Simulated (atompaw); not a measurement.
# Pseudopotential generation for As: PAW (atompaw), PBEsol

Do these settings give a usable potential? It is generated, then checked for scattering, ghosts and hardness.

Method: atompaw 4.2.0.5, PBEsol, scalar-relativistic.

## 1. The atom and the settings

Typed settings, in words:

```json
{
 "element": "arsenic (As, Z = 33)",
 "type": "PAW",
 "frozen core": "[Ar]",
 "valence charge": "15",
 "reference configuration": "3d10 4s2 4p3",
 "partial waves": "4s (bound): rc 1.85 bohr; 4s channel at -0.75 Ry: rc 1.85 bohr; 4p (bound): rc 1.85 bohr; 4p channel at 0.1 Ry: rc 1.85 bohr; 3d (bound): rc 0.90 bohr; 3d channel at -2.25 Ry: rc 0.90 bohr",
 "local potential": "bessel scheme, radius 1.70 bohr",
 "core correction": "smooth core density matched at 1.25 bohr",
 "augmentation charge": "sinc compensation charge, radius 1.45 bohr; PAW radius 1.85 bohr; waves and projectors: custom polynom vanderbiltortho"
}
```

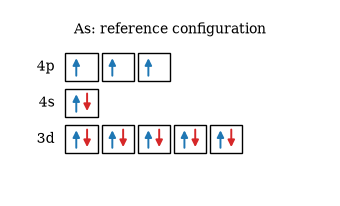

The outer shells as boxes. The arrows follow Hund's rule for the drawing; the calculation itself is spin-unpolarised.

The nodes and maxima of the atom's own shells, from an earlier all-electron run, set the scale for the radii.

All-electron outer shells of the reference configuration (PBEsol, scalar-relativistic, ld1.x):

```json
{"shell": "3s", "level (eV)": "-189.91", "outermost node (bohr)": "0.25", "outermost maximum (bohr)": "0.52"}
{"shell": "3p", "level (eV)": "-133.47", "outermost node (bohr)": "0.22", "outermost maximum (bohr)": "0.52"}
{"shell": "3d", "level (eV)": "-40.64", "outermost node (bohr)": "–", "outermost maximum (bohr)": "0.47"}
{"shell": "4s", "level (eV)": "-14.50", "outermost node (bohr)": "0.73", "outermost maximum (bohr)": "1.61"}
{"shell": "4p", "level (eV)": "-5.20", "outermost node (bohr)": "0.78", "outermost maximum (bohr)": "1.97"}
```

## 2. Generation

Contents of As.input:

```
As 33
GGA-PBESOL scalarrelativistic loggrid 1500 logderivrange -5 5 251
4 4 3 0 0 0
4 1 3
0 0 0
c
c
c
v
c
c
v
v
2
1.85 1.45 1.70 1.25
y
-0.75
n
y
0.1
n
y
-2.25
n
custom polynom vanderbiltortho sinc
bessel
1.85
1.85
1.85
1.85
0.90
0.90
PWSCFOUT
UPFDX 0.0125d0 UPFXMIN -7.d0 UPFZMESH 33.d0
END
```

Launch:

```sh
$ atompaw < As.input > As.log
```

What the program wrote to the file As (summary file):

```text
 Completed calculations for As (AE)

 Exchange-correlation type: GGA, Perdew-Burke-Ernzerhof modified (PBEsol)

 Radial integration grid is logarithmic 
 r0 =   2.5579037E-04 h =   8.4410822E-03   n =      1500 rmax =   8.0000000E+01

 Scalar relativistic calculation

 AEatom converged in  45 iterations
   nz     =  33.00
   delta  =       2.118969498530E-15

 All Electron Orbital energies:         
  n  l      occupancy      energy
  1  0      2.0000000E+00 -8.6067294E+02
  2  0      2.0000000E+00 -1.0918668E+02
  3  0      2.0000000E+00 -1.3957821E+01
  4  0      2.0000000E+00 -1.0659701E+00
  2  1      6.0000000E+00 -9.5768371E+01
  3  1      6.0000000E+00 -9.8096178E+00
  4  1      3.0000000E+00 -3.8193963E-01
  3  2      1.0000000E+01 -2.9871918E+00

 Total energy
   Total                    :    -4518.41331192197322

 ---
 Completed calculations for As (SC)

 Exchange-correlation type: GGA, Perdew-Burke-Ernzerhof modified (PBEsol)

 Radial integration grid is logarithmic 
 r0 =   2.5579037E-04 h =   8.4410822E-03   n =      1500 rmax =   8.0000000E+01

 Scalar relativistic calculation

 SCatom converged in   2 iterations
   nz     =  33.00
   delta  =       2.475427444513E-17

 Valence Electron Orbital energies:         
  n  l      occupancy      energy
   4  0      2.0000000E+00 -1.0659701E+00
   4  1      3.0000000E+00 -3.8193963E-01
   3  2      1.0000000E+01 -2.9871918E+00

 Total energy
   Total                    :    -4518.41331192189318
   Valence                  :     -353.25728351337716

 PAW parameters: 
       lmax =            2
         rc =    1.8536732446462088     
        irc =         1054
   rc_shape =    1.4511256307929303     
    rc_vloc =    1.7036043846787690     
    rc_core =    1.2571081397432471     
   Vloc: truncated form - Vps(r)=A.sin(qr)/r for r<rc
   Projector type: polynomial pseudization + Vanderbilt ortho.
   Sinc^2 compensation charge shape zeroed at   1.4511E+00

 Number of basis functions     6
 No.   n  nodes  l      Energy         Cp coeff         Occ
  1    4    3    0   -0.1065970E+01  0.5052490E+05  0.2000000E+01
  2  999    4    0   -0.7500000E+00  0.2223862E+05  0.0000000E+00
  3    4    2    1   -0.3819396E+00  0.2194176E+05  0.3000000E+01
  4  999    3    1    0.1000000E+00  0.7028249E+04  0.0000000E+00
  5    3    0    2   -0.2987192E+01 -0.1315163E+02  0.1000000E+02
  6  999    1    2   -0.2250000E+01 -0.1123476E+02  0.0000000E+00

 Eigenvalues of overlap operator (in the basis of projectors):
    1        5.79875816E-01
    2        1.08964487E+00
    3        1.19956093E+00
    4        1.66172653E+02
    5        3.45756221E+03
    6        4.07564779E+03

 Orbital leakage outside PAW augmentation regions
   orb  is_core?  %out_of_sphere
   1 0    T          -0.00
   2 0    T           0.00
   3 0    T           0.02
   4 0    F          49.09
   2 1    T           0.00
   3 1    T           0.06
   4 1    F          72.14
   3 2    F           0.90

 Summary of PAW energies
   Total valence energy     :   -353.25729696685300
   Smooth energy            :    163.93989257254859
   One center               :   -517.19718953940162
   Smooth kinetic           :    122.98474602456700
   Vloc energy              :     37.34030815802117
   Smooth exch-corr         :    -18.50203434789480
   One-center xc            :   -145.45845818040709
```

Run time: 11 s. Hardware: 1 thread of Intel Xeon at 2.70GHz, shared host.

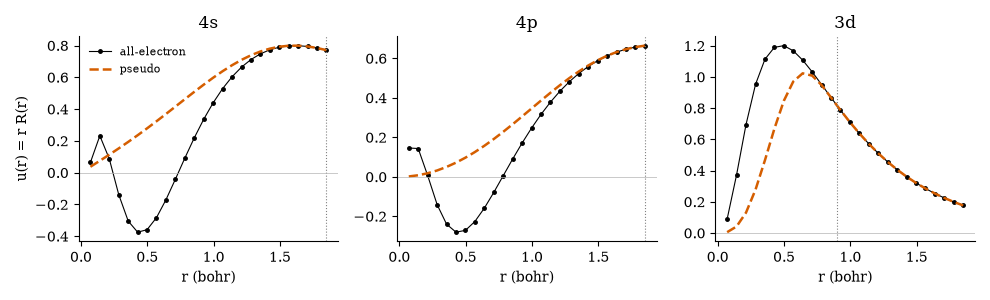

Bound waves of the atom and their pseudo partners (4s, 4p, 3d), with the matching radii dotted. The curves join 26 sampled radii, too few to resolve the innermost nodes.

## 3. Logarithmic derivatives

Taken from the files of the generation run. The phase is arctan(r·u′/u) with u = r·R, unwrapped, with energies in Ry. A pole is an energy at which the radial function vanishes at the test radius. The pseudo phase is shifted by a multiple of π to meet the all-electron one at the reference energy. Levels narrower than the energy grid can be missing from the poles. The last column is the largest difference on the grid between −1 and +1 Ry.

```tsv
channel	radius (bohr)	reference (Ry)	poles AE	poles PS	window around the reference with phases within 0.05 rad (Ry)	largest difference near zero (rad)
s	1.85	-1.07	2.37	2.33	below 4.7	0.000
p	1.85	-0.38	4.08	4.03	the whole range	0.000
d	1.85	-2.99	-2.88	-2.88	the whole range	0.005
```

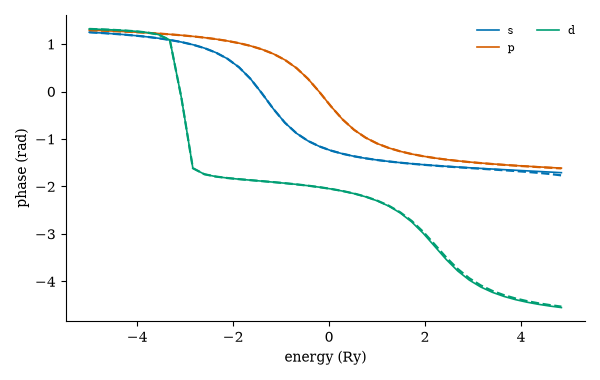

All-electron (solid) and pseudo (dashed) phases against energy.

## 4. Plane-wave convergence, by spherical Bessel functions

A separate test, outside the generator: the pseudo-atom's Hamiltonian at the reference potential is diagonalised in spherical Bessel functions j_l(qr) that vanish at 20 bohr, with q² up to the cutoff.

All-electron valence levels (Ry): 4s -1.0660, 4p -0.3819, 3d -2.9872. The lowest levels of each channel (Ry) by cutoff; the last column sums, over occupied levels, occupation times the distance from the level at 400 Ry. A positive value at high cutoff is not a bound level.

| cutoff (Ry) | s #1 | p #1 | d #1 | f #1 | Σ f·Δε (mRy) |
| --- | --- | --- | --- | --- | --- |
| 8 | -1.0486 | -0.3800 | 0.0605 | 0.1129 | 30517.2 |
| 18 | -1.0658 | -0.3815 | 0.0546 | 0.1129 | 30418.5 |
| 35 | -1.0660 | -0.3819 | -0.4175 | 0.1129 | 25696.4 |
| 55 | -1.0660 | -0.3819 | -2.0185 | 0.1129 | 9686.2 |
| 90 | -1.0660 | -0.3819 | -2.9236 | 0.1129 | 635.4 |
| 140 | -1.0660 | -0.3819 | -2.9805 | 0.1129 | 66.0 |
| 200 | -1.0660 | -0.3819 | -2.9863 | 0.1129 | 8.2 |
| 230 | -1.0660 | -0.3819 | -2.9868 | 0.1129 | 3.7 |
| 400 | -1.0660 | -0.3819 | -2.9871 | 0.1129 | 0.0 |

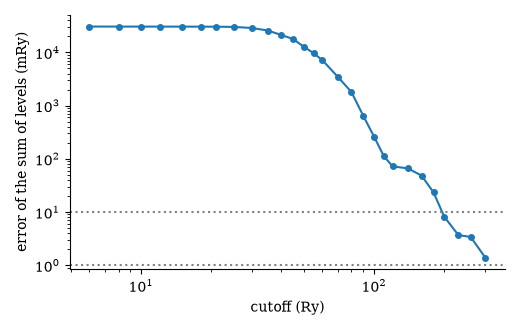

Occupation-weighted error of the valence levels against the cutoff; the dotted lines mark 10 and 1 mRy.

The sum stays within 10 mRy from 200 Ry and within 1 mRy only somewhere over 300 Ry. The sum leaves out empty levels, which can need more. Ghost test: no level below the all-electron spectrum of its channel (s, p, d, f tested).

## 5. What came out

```
                                                quantity                     value
               cutoffs for 10 and 1 mRy, occupied levels    200 Ry and over 300 Ry
                                            bound ghosts                none found
largest phase difference near zero energy, channels read                 0.005 rad
         lowest eigenvalue of the overlap (Bessel basis)                 0.391 (s)
        share of valence orbitals outside the PAW sphere  4s 49 %, 4p 72 %, 3d 1 %
                                                UPF file                   written
```

The potential is very hard: the looser tolerance needs 200 Ry. The tighter tolerance needs over 300 Ry, and converged work needs a cutoff nearer that. The slowest occupied level is 3d: taken alone it needs 200 Ry to come within 1 mRy, against 18 Ry for 4s. The Bessel-basis test finds no level below the valence levels. Near zero energy the phases of the channels with partial waves agree within 0.005 rad. These are tests on the free atom; a crystal test is still owed.
